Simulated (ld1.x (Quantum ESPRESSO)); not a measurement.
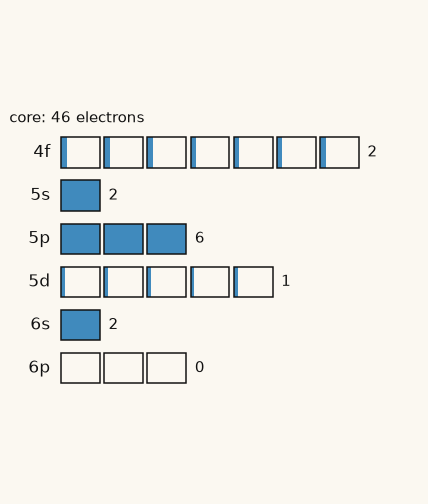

Fig. 1: The valence shells of the reference configuration: a box for each of the 2l + 1 orbitals, shaded by the share of the shell that is filled, with the electron count at the right.

## Pseudopotential generation, with input and output: Pr

Praseodymium (Pr, Z = 59), core [Kr] 4d10, reference valence 4f2 5s2 5p6 5d1 6s2 6p0, valence charge 13. Computed at this level: PAW potential, PW91, scalar-relativistic, made with ld1.x (Quantum ESPRESSO) 7.5.

The input:
```
 &input
   title='Pr', zed=59., rel=1, dft='PW91', iswitch=3,
   config='[Xe] 4f2 5d1 6s2 6p0',
   nld=4, rlderiv=4.30, eminld=-5.0, emaxld=5.0, deld=0.02
 /
 &inputp
   pseudotype=3, lpaw=.true., tm=.true., lloc=-1, rcloc=1.00,
   nlcc=.false.,
   which_augfun='PSQ', rmatch_augfun=0.80,
   file_pseudopw='Pr.UPF', file_wfcaegen='ae.wfc', file_wfcncgen='nc.wfc', file_beta='beta', file_chi='chi', file_wfcusgen='us.wfc'
 /
8
5S  1  0   2.00   0.00  2.05  2.20  0.0
6S  2  0   2.00   0.00  2.05  2.20  0.0
5P  2  1   6.00   0.00  2.35  2.85  0.0
6P  3  1   0.00   0.00  2.35  2.85  0.0
5D  3  2   1.00   0.00  2.85  3.95  0.0
5D  3  2   0.00   0.35  2.85  3.95  0.0
4F  4  3   2.00   0.00  0.80  0.84  0.0
4F  4  3   0.00  -0.15  0.80  0.84  0.0
 &test
   configts(1)='4f2 5s2 5p6 5d1 6s2 6p0'
 /
```

Input of the test run:
```
 &input
   title='Pr', zed=59., rel=1, dft='PW91', iswitch=2,
   config='[Xe] 4f2 5d1 6s2 6p0'
 /
 &test
   file_pseudo='Pr.UPF', nconf=8,
   configts(1)='4f2 5s2 5p6 5d1 6s2 6p0',
   configts(2)='4f3 5s2 5p6 5d0 6s2 6p0',
   configts(3)='4f3 5s2 5p6 5d0 6s1 6p0',
   configts(4)='4f3 5s2 5p6 5d0 6s0 6p0',
   configts(5)='4f2 5s2 5p6 5d1 6s1 6p0',
   configts(6)='4f2 5s2 5p6 5d0 6s2 6p0',
   configts(7)='4f3 5s1 5p6 5d0 6s2 6p0',
   configts(8)='4f3 5s2 5p6 5d0 6s0 6p1'
 /
```

Hardware: 1 CPU thread, shared host.

Command:
```bash
ld1.x < Pr.in > Pr.out
```

The program's output:
```
     Program LD1 v.7.5
     --------------------------- All-electron run ----------------------------

     Pr
     scalar relativistic calculation

     atomic number is 59.00
     dft =PW91   lsd =0 sic =0 latt =0  beta=0.20 tr2=1.0E-14
     Exchange-correlation= PW91
                           (   1   4   2   2   0   0   0)
     mesh =1255 r(mesh) =  99.23220 a.u. xmin = -7.00 dx = 0.01250
     1 Ry =  13.60569312 eV, c = 137.03599908

     n l     nl                  e(Ry)          e(Ha)          e(eV)
     1 0     1S 1( 2.00)     -3074.2888     -1537.1444    -41827.8300
     2 0     2S 1( 2.00)      -494.9865      -247.4933     -6734.6346
     2 1     2P 1( 6.00)      -442.9529      -221.4764     -6026.6806
     3 0     3S 1( 2.00)      -107.2261       -53.6131     -1458.8857
     3 1     3P 1( 6.00)       -90.7484       -45.3742     -1234.6950
     4 0     4S 1( 2.00)       -21.7082       -10.8541      -295.3547
     4 1     4P 1( 6.00)       -16.3130        -8.1565      -221.9495
     3 2     3D 1(10.00)       -67.6094       -33.8047      -919.8733
     5 0     5S 1( 2.00)        -3.1030        -1.5515       -42.2181
     5 1     5P 1( 6.00)        -1.7644        -0.8822       -24.0062
     4 2     4D 1(10.00)        -8.5934        -4.2967      -116.9195
     4 3     4F 1( 2.00)        -0.4614        -0.2307        -6.2773
     5 2     5D 1( 1.00)        -0.2233        -0.1116        -3.0376
     6 0     6S 1( 2.00)        -0.2827        -0.1413        -3.8459
     6 1     6P 1( 0.00)        -0.1011        -0.0506        -1.3760

     final scf error:  2.0E-15 reached in  39 iterations

     Etot =  -18476.897915 Ry,   -9238.448958 Ha, -251391.002897 eV

     Ekin =   19625.038590 Ry,    9812.519295 Ha,  267012.252587 eV
     Encl =  -44800.770219 Ry,  -22400.385109 Ha, -609545.531269 eV
     Eh   =    7132.040065 Ry,    3566.020032 Ha,   97036.348462 eV
     Exc  =    -433.206351 Ry,    -216.603176 Ha,   -5894.072676 eV

     normalization and overlap integrals

     s(1S/1S) =  1.000000  <r> =   0.0241  <r2> =    0.0008  r(max) =   0.0153
     s(2S/2S) =  1.000000  <r> =   0.1031  <r2> =    0.0125  r(max) =   0.0872
     s(2P/2P) =  1.000000  <r> =   0.0905  <r2> =    0.0100  r(max) =   0.0705
     s(3S/3S) =  1.000000  <r> =   0.2724  <r2> =    0.0848  r(max) =   0.2491
     s(3P/3P) =  1.000000  <r> =   0.2705  <r2> =    0.0848  r(max) =   0.2429
     s(4S/4S) =  1.000000  <r> =   0.6213  <r2> =    0.4355  r(max) =   0.5755
     s(4P/4P) =  1.000000  <r> =   0.6576  <r2> =    0.4916  r(max) =   0.6050
     s(3D/3D) =  1.000000  <r> =   0.2475  <r2> =    0.0722  r(max) =   0.2014
     s(5S/5S) =  1.000000  <r> =   1.4808  <r2> =    2.4638  r(max) =   1.3297
     s(5P/5P) =  1.000000  <r> =   1.7198  <r2> =    3.3548  r(max) =   1.5068
     s(4D/4D) =  1.000000  <r> =   0.7229  <r2> =    0.6059  r(max) =   0.6360
     s(4F/4F) =  1.000000  <r> =   1.0466  <r2> =    1.4514  r(max) =   0.6770
     s(5D/5D) =  1.000000  <r> =   2.9150  <r2> =   10.3281  r(max) =   2.1116
     s(6S/6S) =  1.000000  <r> =   4.2705  <r2> =   20.6880  r(max) =   3.6600
     s(6P/6P) =  1.000000  <r> =   5.9058  <r2> =   40.0475  r(max) =   4.8185

     ------------------------ End of All-electron run ------------------------

     --------------------- Generating PAW atomic setup --------------------

      Generating local potential from pseudized AE potential:
      Matching radius rcloc =   1.0000

      Local pseudo, rcloc= 0.997 Estimated cut-off energy=    24.77 Ry

      Computing core charge for PAW:

       r > 1.04 : true rho core
       r < 1.04 : rho core = a sin(br)/r    a=  19.81  b=   2.61

      Integrated core pseudo-charge :  10.06
      Wfc-us  5S rcutus= 2.220  Estimated cut-off energy=    11.03 Ry
      Wfc-us  6S rcutus= 2.220  Estimated cut-off energy=    21.76 Ry
      Wfc-us  5P rcutus= 2.850  Estimated cut-off energy=    10.64 Ry
      Wfc-us  6P rcutus= 2.850  Estimated cut-off energy=    19.79 Ry
      Wfc-us  5D rcutus= 3.945  Estimated cut-off energy=     7.52 Ry
      Wfc-us  5D rcutus= 3.945  Estimated cut-off energy=    13.46 Ry
      Wfc-us  4F rcutus= 0.837  Estimated cut-off energy=   219.59 Ry
      Wfc-us  4F rcutus= 0.837  Estimated cut-off energy=   220.49 Ry

     Required augmentation: PSQ   radius:    0.800000

     Q pseudized with Bessel functions
     Expected ecutrho=     932.2283 due to l1=  3   l2=  3

     Estimated PAW energy = -510.172845 Ryd

     The PAW screened D coefficients
    21.48940     9.00302     0.00000     0.00000     0.00000     0.00000
     0.00000     0.00000
     9.00302     3.80163     0.00000     0.00000     0.00000     0.00000
     0.00000     0.00000
     0.00000     0.00000     1.44769     1.95180     0.00000     0.00000
     0.00000     0.00000
     0.00000     0.00000     1.95180     1.51045     0.00000     0.00000
     0.00000     0.00000
     0.00000     0.00000     0.00000     0.00000    -0.06858     0.25540
     0.00000     0.00000
     0.00000     0.00000     0.00000     0.00000     0.25540     0.32137
     0.00000     0.00000
     0.00000     0.00000     0.00000     0.00000     0.00000     0.00000
    -3.61741    -2.71655
     0.00000     0.00000     0.00000     0.00000     0.00000     0.00000
    -2.71655    -2.03983

     The PAW descreened D coefficients (US)
     4.48173     1.11838     0.00000     0.00000     0.00000     0.00000
     0.00000     0.00000
     1.11838     0.18612     0.00000     0.00000     0.00000     0.00000
     0.00000     0.00000
     0.00000     0.00000     4.23890   -10.18686     0.00000     0.00000
     0.00000     0.00000
     0.00000     0.00000   -10.18686   -55.94752     0.00000     0.00000
     0.00000     0.00000
     0.00000     0.00000     0.00000     0.00000     1.67323     2.34104
     0.00000     0.00000
     0.00000     0.00000     0.00000     0.00000     2.34104    -0.11773
     0.00000     0.00000
     0.00000     0.00000     0.00000     0.00000     0.00000     0.00000
     3.73567     2.83762
     0.00000     0.00000     0.00000     0.00000     0.00000     0.00000
     2.83762     2.15643

     ------------------- End of pseudopotential generation -------------------

     --------------------------- All-electron run ----------------------------

     Pr
     scalar relativistic calculation

     atomic number is 59.00
     dft = SLA  PW   GGX  GGC   lsd =0 sic =0 latt =0  beta=0.20 tr2=1.0E-14
     Exchange-correlation=  SLA  PW   GGX  GGC
                           (   1   4   2   2   0   0   0)
     mesh =1255 r(mesh) =  99.23220 a.u. xmin = -7.00 dx = 0.01250
     1 Ry =  13.60569312 eV, c = 137.03599908

     n l     nl                  e(Ry)          e(Ha)          e(eV)
     1 0     1S 1( 2.00)     -3074.2888     -1537.1444    -41827.8300
     2 0     2S 1( 2.00)      -494.9865      -247.4933     -6734.6346
     2 1     2P 1( 6.00)      -442.9529      -221.4764     -6026.6806
     3 0     3S 1( 2.00)      -107.2261       -53.6131     -1458.8857
     3 1     3P 1( 6.00)       -90.7484       -45.3742     -1234.6950
     4 0     4S 1( 2.00)       -21.7082       -10.8541      -295.3547
     4 1     4P 1( 6.00)       -16.3130        -8.1565      -221.9495
     3 2     3D 1(10.00)       -67.6094       -33.8047      -919.8733
     5 0     5S 1( 2.00)        -3.1030        -1.5515       -42.2181
     5 1     5P 1( 6.00)        -1.7644        -0.8822       -24.0062
     4 2     4D 1(10.00)        -8.5934        -4.2967      -116.9195
     4 3     4F 1( 2.00)        -0.4614        -0.2307        -6.2773
     5 2     5D 1( 1.00)        -0.2233        -0.1116        -3.0376
     6 0     6S 1( 2.00)        -0.2827        -0.1413        -3.8459
     6 1     6P 1( 0.00)        -0.1011        -0.0506        -1.3760

     final scf error:  2.0E-15 reached in  39 iterations

     Etot =  -18476.897915 Ry,   -9238.448958 Ha, -251391.002897 eV

     Ekin =   19625.038590 Ry,    9812.519295 Ha,  267012.252587 eV
     Encl =  -44800.770219 Ry,  -22400.385109 Ha, -609545.531269 eV
     Eh   =    7132.040065 Ry,    3566.020032 Ha,   97036.348462 eV
     Exc  =    -433.206351 Ry,    -216.603176 Ha,   -5894.072676 eV

     normalization and overlap integrals

     s(1S/1S) =  1.000000  <r> =   0.0241  <r2> =    0.0008  r(max) =   0.0153
     s(2S/2S) =  1.000000  <r> =   0.1031  <r2> =    0.0125  r(max) =   0.0872
     s(2P/2P) =  1.000000  <r> =   0.0905  <r2> =    0.0100  r(max) =   0.0705
     s(3S/3S) =  1.000000  <r> =   0.2724  <r2> =    0.0848  r(max) =   0.2491
     s(3P/3P) =  1.000000  <r> =   0.2705  <r2> =    0.0848  r(max) =   0.2429
     s(4S/4S) =  1.000000  <r> =   0.6213  <r2> =    0.4355  r(max) =   0.5755
     s(4P/4P) =  1.000000  <r> =   0.6576  <r2> =    0.4916  r(max) =   0.6050
     s(3D/3D) =  1.000000  <r> =   0.2475  <r2> =    0.0722  r(max) =   0.2014
     s(5S/5S) =  1.000000  <r> =   1.4808  <r2> =    2.4638  r(max) =   1.3297
     s(5P/5P) =  1.000000  <r> =   1.7198  <r2> =    3.3548  r(max) =   1.5068
     s(4D/4D) =  1.000000  <r> =   0.7229  <r2> =    0.6059  r(max) =   0.6360
     s(4F/4F) =  1.000000  <r> =   1.0466  <r2> =    1.4514  r(max) =   0.6770
     s(5D/5D) =  1.000000  <r> =   2.9150  <r2> =   10.3281  r(max) =   2.1116
     s(6S/6S) =  1.000000  <r> =   4.2705  <r2> =   20.6880  r(max) =   3.6600
     s(6P/6P) =  1.000000  <r> =   5.9058  <r2> =   40.0475  r(max) =   4.8185

     ------------------------ End of All-electron run ------------------------

     Computing logarithmic derivative in   4.27905
     Computing logarithmic derivative in   4.27905
     Computing the partial wave expansion
     R is outside the sphere for l=    0 j= 0.00
     R is outside the sphere for l=    0 j= 0.00
     R is outside the sphere for l=    1 j= 0.00
     R is outside the sphere for l=    1 j= 0.00
     R is outside the sphere for l=    2 j= 0.00
     R is outside the sphere for l=    2 j= 0.00
     R is outside the sphere for l=    3 j= 0.00
     R is outside the sphere for l=    3 j= 0.00

     ---------------------- Testing the pseudopotential ----------------------

     Pr
     scalar relativistic calculation

     atomic number is 59.00   valence charge is 13.00
     dft = SLA  PW   GGX  GGC   lsd =0 sic =0 latt =0  beta=0.20 tr2=1.0E-14
     mesh =1255 r(mesh) =  99.23220 xmin = -7.00 dx = 0.01250

     n l     nl             e AE (Ry)        e PS (Ry)    De AE-PS (Ry)
     4 3     4F   1( 2.00)       -0.46137       -0.46137       -0.00000
     1 0     5S   1( 2.00)       -3.10297       -3.10304        0.00006
     2 1     5P   1( 6.00)       -1.76443       -1.76448        0.00005
     3 2     5D   1( 1.00)       -0.22326       -0.22328        0.00002
     2 0     6S   1( 2.00)       -0.28267       -0.28267        0.00000
     3 1     6P   1( 0.00)       -0.10113       -0.10080       -0.00034

     eps = 9.1E-15  iter = 70

     Etot =  -18476.897915 Ry,   -9238.448958 Ha, -251391.002897 eV
     Etotps =  -510.172623 Ry,    -255.086311 Ha,   -6941.252144 eV

     Ekin =     174.473145 Ry,      87.236572 Ha,    2373.828066 eV
     Encl =    -330.597644 Ry,    -165.298822 Ha,   -4498.010089 eV
     Ehrt =      79.158099 Ry,      39.579049 Ha,    1077.000802 eV
     Ecxc =    -433.206223 Ry,    -216.603111 Ha,   -5894.070923 eV

     ---------------------- End of pseudopotential test ----------------------
```

Output of the test run (extracts):
```
     ---------------------- Testing the pseudopotential ----------------------

     Pr
     scalar relativistic calculation

     atomic number is 59.00   valence charge is 13.00
     dft =SLA  PW   GGX  GGC   lsd =0 sic =0 latt =0  beta=0.20 tr2=1.0E-14
     mesh =1255 r(mesh) =  99.23220 xmin = -7.00 dx = 0.01250

     n l     nl             e AE (Ry)        e PS (Ry)    De AE-PS (Ry)
     4 3     4F   1( 2.00)       -0.46137       -0.46137       -0.00000
     1 0     5S   1( 2.00)       -3.10297       -3.10304        0.00006
     2 1     5P   1( 6.00)       -1.76443       -1.76448        0.00005
     3 2     5D   1( 1.00)       -0.22326       -0.22328        0.00002
     2 0     6S   1( 2.00)       -0.28267       -0.28267        0.00000
     3 1     6P   1( 0.00)       -0.10113       -0.10080       -0.00034

     eps = 8.5E-15  iter = 23

     Etot =  -18476.897915 Ry,   -9238.448957 Ha, -251391.002895 eV
     Etotps =  -510.172623 Ry,    -255.086311 Ha,   -6941.252143 eV

     Ekin =     174.473145 Ry,      87.236573 Ha,    2373.828073 eV
     Encl =    -330.597644 Ry,    -165.298822 Ha,   -4498.010096 eV
     Ehrt =      79.158099 Ry,      39.579050 Ha,    1077.000804 eV
     Ecxc =    -433.206223 Ry,    -216.603111 Ha,   -5894.070923 eV

     ---------------------- End of pseudopotential test ----------------------

     ---------------------- Testing the pseudopotential ----------------------

     Pr
     scalar relativistic calculation

     atomic number is 59.00   valence charge is 13.00
     dft =SLA  PW   GGX  GGC   lsd =0 sic =0 latt =0  beta=0.20 tr2=1.0E-14
     mesh =1255 r(mesh) =  99.23220 xmin = -7.00 dx = 0.01250

     n l     nl             e AE (Ry)        e PS (Ry)    De AE-PS (Ry)
     4 3     4F   1( 3.00)       -0.09572       -0.05026       -0.04546  !
     1 0     5S   1( 2.00)       -2.87185       -2.85756       -0.01429  !
     2 1     5P   1( 6.00)       -1.58065       -1.56546       -0.01519  !
     3 2     5D   1( 0.00)       -0.15132       -0.15132        0.00000
     2 0     6S   1( 2.00)       -0.25689       -0.25956        0.00267
     3 1     6P   1( 0.00)       -0.09354       -0.12009        0.02655  !

     eps = 9.0E-15  iter = 51

     Etot =  -18476.983070 Ry,   -9238.491535 Ha, -251392.161492 eV
     Etotps =  -510.224990 Ry,    -255.112495 Ha,   -6941.964639 eV
     dEtot_ae =      -0.085155 Ry
     dEtot_ps =      -0.052367 Ry,   Delta E=      -0.032788 Ry

     Ekin =     182.762208 Ry,      91.381104 Ha,    2486.606512 eV
     Encl =    -340.760745 Ry,    -170.380372 Ha,   -4636.286121 eV
     Ehrt =      81.918290 Ry,      40.959145 Ha,    1114.555113 eV
     Ecxc =    -434.144743 Ry,    -217.072371 Ha,   -5906.840143 eV

     ---------------------- End of pseudopotential test ----------------------
```

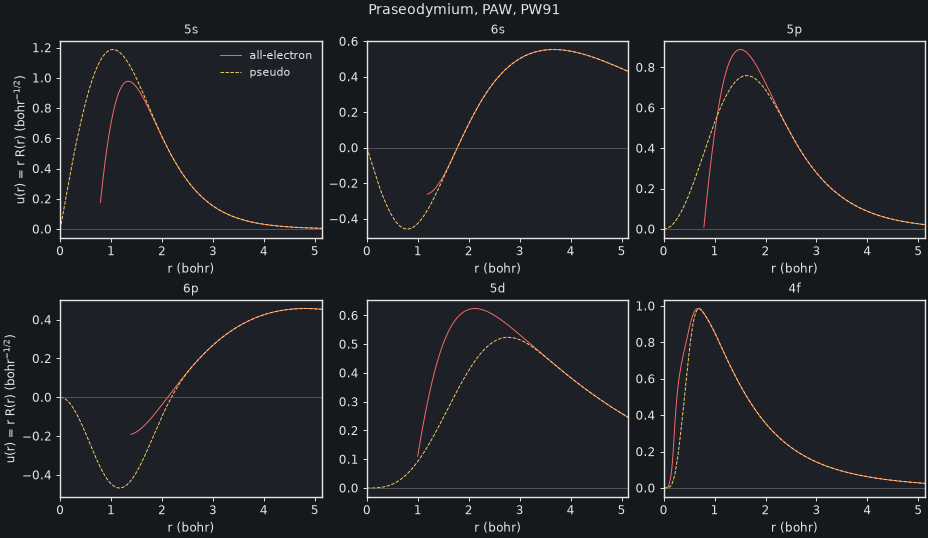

Fig. 2: Pseudo-waves (dashed) against the all-electron radial functions (solid). The innermost oscillations of some all-electron curves aren't drawn. Reference configuration 4f2 5s2 5p6 5d1 6s2 6p0.

- Matching radii: 5s at 2.20 bohr; 6s at 2.20 bohr; 5p at 2.85 bohr; 6p at 2.85 bohr; 5d at 3.95 bohr; 4f at 0.84 bohr. The curves merge smoothly, so the plot gives these only roughly.
- Nodes of the pseudo-waves: 5s has no node; 6s has a node at about 1.8 bohr; 5p has no node; 6p has a node at about 2.2 bohr; 5d has no node; 4f has no node. A node in 6s and 6p is allowed, since a lower shell of the same l is also in the valence. The potential isn't sound: its overlap operator has a negative eigenvalue, -2.8. The s, p and d channels couldn't be tested for ghost states or cutoffs, since the overlap operator isn't positive definite there.

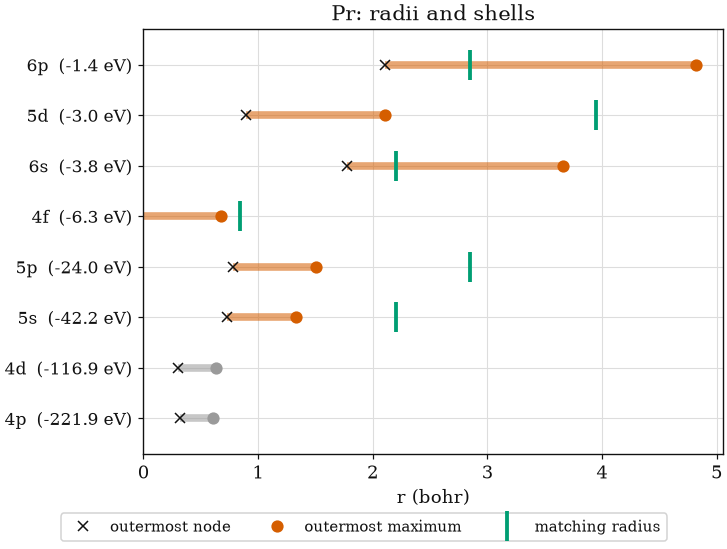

Fig. 3: Outer shells of the all-electron reference atom: each bar runs from the outermost node (or the nucleus) to the outermost maximum of u(r); the tick is the radius chosen for the pseudo-wave. Shells without a tick have no pseudo-wave of their own. Levels, nodes and maxima are from ld1.x, scalar-relativistic.

- Radii against the shells: 5s: 2.20 bohr, outside the maximum; 5p: 2.85 bohr, outside the maximum; 4f: 0.84 bohr, outside the maximum; 6s: 2.20 bohr, between node and maximum; 5d: 3.95 bohr, outside the maximum; 6p: 2.85 bohr, between node and maximum.

Key numbers:

- outcome: generated, but the overlap operator is not positive, so unusable
- configuration tests: test run stopped at test 2 of 7 (negative norm?)
- lowest eigenvalue of the overlap operator S in a Bessel basis (separate test): -2.8 (d channel); it is negative, so in a basis up to 400 Ry S is not positive definite
- density cutoff estimated by the generator: 932 Ry
- largest excitation error among the tests solved: -446 meV (all-electron minus pseudo) for 4f3 5s2 5p6 5d0 6s2 6p0
- range over which the phases arctan(r u′/u) at the test radius agree within 0.05 rad (a looser test near the poles than one of phase shifts): p: up to about 1.2 Ry; f: over the whole range computed; s: not judged; d: not judged
- wall time: 3.7 s

Notes:

An excitation error of 446 meV in its own tests makes this a poorly transferable potential. The s, p and d channels couldn't be tested for ghost states or cutoffs, since the overlap operator isn't positive definite there.
